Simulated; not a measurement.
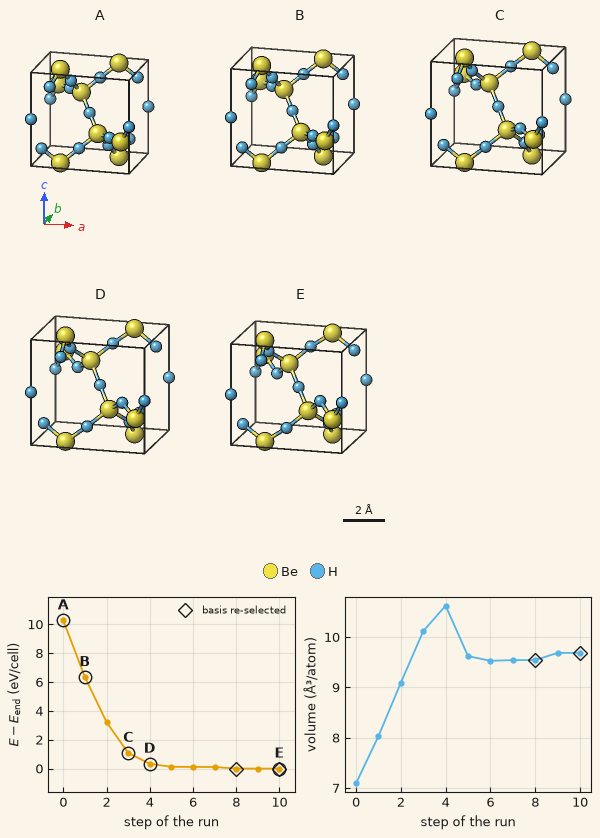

Frames of a relaxation of crystalline BeH$_{2}$ (a generated structure, set up in Cmme) (coarse preliminary run), marked on the history of the run. The picture is a ball-and-stick view of the cell of the calculation, seen slightly off an axis.

All numbers below come from an electronic-structure code, DFT PBE, scalar-relativistic, plane waves, PAW. Set-up: plane-wave cutoff 420 eV; k-point mesh 4 × 4 × 4; occupations gaussian; smearing width 0.1 eV; no spin polarisation; cell and atoms relaxed; force threshold 0.04 eV/Å; at most 70 steps.

Question: Describe the path.

Answer: The largest moves relative to the cell, 0.66 Å, are those of H atoms. Largest moves by element: H 0.66 Å, Be 0.07 Å. The drawn cell changes as follows: a = b 5.248 → 5.874 Å (+11.9 %), c 4.734 → 5.114 Å (+8.0 %), γ 101.6° → 98.7°; the volume changes by +36.6 %. Among the contacts that change: Be–H 1.188 → 1.445 Å, Be–H 1.185 → 1.416 Å, Be–H 1.234 → 1.411 Å. Bond angles that change, for instance: Be–H–Be 180.0° → 120.6°, Be–H–Be 180.0° → 137.4°, H–Be–H 138.2° → 96.6°. The space group stays Cmme (No. 67). The energy falls by 10.271 eV per cell of the calculation in 8 accepted moves (10 points after the start). The largest force component goes from 1.1 to 0.0033 eV/Å. The pressure goes from 40.13 to 0.04 GPa. The SCF was repeated twice at an unchanged geometry on a basis and grid sized afresh for the cell, which shifted the energy by 0.109 eV per cell of the calculation at most. From step 0 to 1: H atoms move most (0.05 Å), volume +13.2 %, energy −3.932 eV per cell of the calculation. From step 1 to 3: H atoms move most (0.24 Å), volume +26.0 %, energy −5.252 eV per cell of the calculation. From step 3 to 4: H atoms move most (0.22 Å), volume +5.0 %, energy −0.752 eV per cell of the calculation. From step 4 to 10: H atoms move most (0.17 Å), volume −8.8 %, energy −0.334 eV per cell of the calculation.

```tsv
step	E − E(0), meV/atom	largest force component, eV/Å	pressure, GPa	volume, Å³/atom	note
0	0.00	1.1200	40.13	7.093	
1	-218.45	0.9877	24.78	8.030	
2	-391.23	0.9618	12.89	9.092	
3	-510.25	0.7007	3.94	10.119	
4	-552.04	0.1988	-1.73	10.626	
5	-563.62	0.2052	-0.15	9.623	
6	-564.11	0.0767	0.04	9.529	
7	-564.29	0.0028	0.01	9.544	
8	-570.37	0.0040	0.40	9.544	same geometry, new basis
9	-570.45	0.0032	0.03	9.687	
10	-570.59	0.0033	0.04	9.687	same geometry, new basis
```

Cost: the PBE cell relaxation behind this (18 atoms in its input) needed 28 s of wall time on one thread of Intel Xeon 6975P-C (Granite Rapids), with a peak memory of 0.45 GiB. The command was `dft run input.yaml --threads 1 --pin off --max-ram 2560MiB --backend cpu --events-out ev --progress --plain --runs-dir out`. The host was shared, and the program was a development build.
